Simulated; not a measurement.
# GeSiH4F2 (SMILES F[SiH](F)[GeH3]) at B3LYP/6-31G(d) (spherical functions)

Aim: the electronic atomisation energy of GeSiH4F2 at B3LYP/6-31G* (spherical functions), from 5 runs. 

Program for the calculation: unnamed code.

77 further runs of the same task are left out: 77 set aside as unsound or not needed.

## Step 1: Starting point

GeSiH4F2: 8 atoms, total charge 0, spin state singlet. SMILES: `F[SiH](F)[GeH3]`. The shape is that of a PBE0-D4/def2-TZVP optimisation.

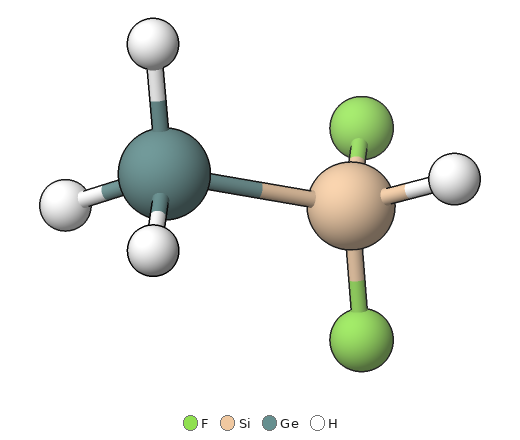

Viewed from a chosen angle; fluorine green, silicon light orange, germanium teal, hydrogen white.

## Step 2: A single-point energy at B3LYP/6-31G(d) (spherical functions)

Contents of run.yaml:

```yaml
crystal:
  periodic: [false, false, false]
  atoms:
    - symbol: F
      position_ang: [1.301800, -1.418600, 1.197400]
    - symbol: Si
      position_ang: [1.139900, -0.126600, 0.280900]
    - symbol: F
      position_ang: [1.983100, -0.386400, -1.044700]
    - symbol: Ge
      position_ang: [-1.151500, 0.164400, -0.281300]
    - symbol: H
      position_ang: [1.776500, 1.004200, 0.994900]
    - symbol: H
      position_ang: [-1.970000, 0.389600, 0.998800]
    - symbol: H
      position_ang: [-1.682300, -1.076600, -1.011200]
    - symbol: H
      position_ang: [-1.305500, 1.392900, -1.190400]
basis:
  gaussian: {orbitals: 6-31G_st_-spherical.json}
hamiltonian: {xc: {name: B3LYP}}
output: {orbitals: {seedname: orbitals}}
accuracy: high
```

The basis set 6-31G* is read from a file made from the Basis Set Exchange's data (not shown).

Started as:

```console
dft run run.yaml --threads 1 --pin off --max-ram 3480MiB --events-out events.jsonl --progress --plain --runs-dir runs
```

Output:

```text
Warning: RAYON_NUM_THREADS=1 ignored (pool sized by the plan → 1); use --threads N
Functional definition: B3LYP
  name "B3LYP"
  parameter a0 = 0.2
  parameter ax = 0.72
  parameter ac = 0.81
  exchange = (1 - a0 - ax)*slater_x + ax*b88_x + a0*exact_x
  correlation = (1 - ac)*vwn_rpa_c + ac*lyp_c
1846 factors; integrals over basis functions are off by at most 8.4e-9 eV
mean field evaluation 1: about -69888.6378 eV, gradient 4.2e1 eV
mean field evaluation 2: about -69885.2732 eV, gradient 6.4e1 eV
mean field evaluation 4: about -69891.0534 eV, gradient 8.7e-1 eV
mean field evaluation 8: about -69891.1960 eV, gradient 7.6e-2 eV
mean field evaluation 16: about -69891.1960 eV, gradient 1.6e-5 eV
mean field -69891.19602165 eV, -2568.4540798413 hartree, gradient 6.0e-8 eV, S^2 0.000000; 0 other end points of the search recorded, 0 dependent functions left out
reference -69891.19606592 eV, -2568.4540814684 hartree; 34, 34 occupied and 52, 52 virtual orbitals, 1846 factors
Total energy: -69891.19606592 eV, -2568.4540814684 hartree
```

It took 3.6 s on 1 thread of AMD EPYC 9R45 (Zen 5), shared host; peak memory 0.33 GiB.

## Step 3: The F atom

Contents of job.yaml:

```yaml
basis:
  gaussian:
    orbitals: 6-31G_st_-spherical.json
crystal:
  periodic: [false, false, false]
  atoms:
    - {symbol: F, position_ang: [0.000000, 0.000000, 0.000000]}
magnetization:
  spin_polarized: true
  initial_magnetization: 1
hamiltonian:
  xc: {name: B3LYP}
accuracy: high
```

The basis set 6-31G* is read from a file made from the Basis Set Exchange's data (not shown).

Run the same way, it converges to -99.71458 Eh (log not shown).

## Step 4: The Ge atom

Contents of input.yaml:

```yaml
crystal:
  periodic: [false, false, false]
  atoms:
    - {symbol: Ge, position_ang: [0.000000, 0.000000, 0.000000]}
basis:
  gaussian: {orbitals: 6-31G_st_-spherical.json}
hamiltonian: {xc: {name: B3LYP}}
accuracy: high
magnetization: {spin_polarized: true, initial_magnetization: 2}
```

The basis set 6-31G* is read from a file made from the Basis Set Exchange's data (not shown).

Run the same way, it converges to -2076.68559 Eh (log not shown).

## Step 5: The H atom

Contents of input.yaml:

```yaml
crystal:
  periodic: [false, false, false]
  atoms:
    - symbol: H
      position_ang: [0.000000, 0.000000, 0.000000]
basis:
  gaussian:
    orbitals: "6-31G*"
magnetization:
  spin_polarized: true
  initial_magnetization: 1
hamiltonian:
  xc: {name: B3LYP}
accuracy: high
```

Started as:

```console
dft run input.yaml --threads 1 --pin off --max-ram 3480MiB --events-out events.jsonl --progress --plain --runs-dir runs
```

Output, shortened:

```text
Warning: RAYON_NUM_THREADS=1 ignored (pool sized by the plan → 1); use --threads N
[... 7 set-up lines as earlier in the session ...]
3 factors; integrals over basis functions are off by at most 5.4e-10 eV
mean field evaluation 1: about -13.6135 eV, gradient 2.1e-1 eV
mean field evaluation 2: about -13.6127 eV, gradient 2.0e-1 eV
mean field evaluation 4: about -13.6131 eV, gradient 4.2e-7 eV
mean field evaluation 8: about -13.6131 eV, gradient 8.0e-10 eV
mean field -13.61309805 eV, -0.5002721262 hartree, gradient 8.6e-9 eV, S^2 0.750000; 0 other end points of the search recorded, 0 dependent functions left out
reference -13.61311596 eV, -0.5002727842 hartree; 1, 0 occupied and 1, 2 virtual orbitals, 3 factors
Total energy: -13.61311596 eV, -0.5002727842 hartree
```

Wall time 0.08 s (1 thread of AMD EPYC 9R45 (Zen 5), shared host).

## Step 6: The Si atom, same level

Contents of in.yaml:

```yaml
crystal:
  periodic: [false, false, false]
  atoms:
    - {symbol: Si, position_ang: [0.000000, 0.000000, 0.000000]}
basis:
  gaussian:
    orbitals: 6-31G_st_-spherical.json
magnetization:
  spin_polarized: true
  initial_magnetization: 2
hamiltonian:
  xc: {name: B3LYP}
accuracy: high
```

The basis set 6-31G* is read from a file made from the Basis Set Exchange's data (not shown).

Started as:

```console
dft run in.yaml --threads 1 --pin off --max-ram 3480MiB --events-out events.jsonl --progress --plain --runs-dir runs
```

Output, shortened:

```text
Warning: RAYON_NUM_THREADS=1 ignored (pool sized by the plan → 1); use --threads N
[... 7 set-up lines as earlier in the session ...]
141 factors; integrals over basis functions are off by at most 2.6e-9 eV
mean field evaluation 1: about -7874.0967 eV, gradient 2.2e0 eV
mean field evaluation 2: about -7874.1484 eV, gradient 6.3e-1 eV
mean field evaluation 4: about -7874.1531 eV, gradient 1.2e-1 eV
mean field evaluation 8: about -7874.1532 eV, gradient 7.3e-5 eV
mean field evaluation 16: about -7874.1532 eV, gradient 4.4e-2 eV
mean field -7874.15323606 eV, -289.3697941324 hartree, gradient 3.7e-8 eV, S^2 2.001919; 1 other end points of the search recorded, 0 dependent functions left out
reference -7874.15325710 eV, -289.3697949057 hartree; 8, 6 occupied and 10, 12 virtual orbitals, 141 factors
Total energy: -7874.15325710 eV, -289.3697949057 hartree
```

It took 0.42 s on 1 thread of AMD EPYC 9R45 (Zen 5), shared host.

## Step 7: Summary of results

At B3LYP/6-31G* (spherical functions):

| quantity | value |
| --- | --- |
| molecule: total energy | -2568.45408 Eh |
| molecule: HOMO energy | -8.13 eV |
| molecule: LUMO energy | 0.01 eV |
| molecule: HOMO–LUMO gap | 8.14 eV |
| F atom: total energy | -99.71458 Eh |
| F atom: ⟨S²⟩ | 0.751 |
| Ge atom: total energy | -2076.68559 Eh |
| Ge atom: ⟨S²⟩ | 2.002 |
| H atom: total energy | -0.50027 Eh |
| H atom: ⟨S²⟩ | 0.750 |
| Si atom: total energy | -289.36979 Eh |
| Si atom: ⟨S²⟩ | 2.002 |
| electronic atomisation energy | 26.353 eV |

Taking the molecule apart into free atoms costs 26.35 eV (608 kcal/mol), before zero-point energy and without spin-orbit coupling.
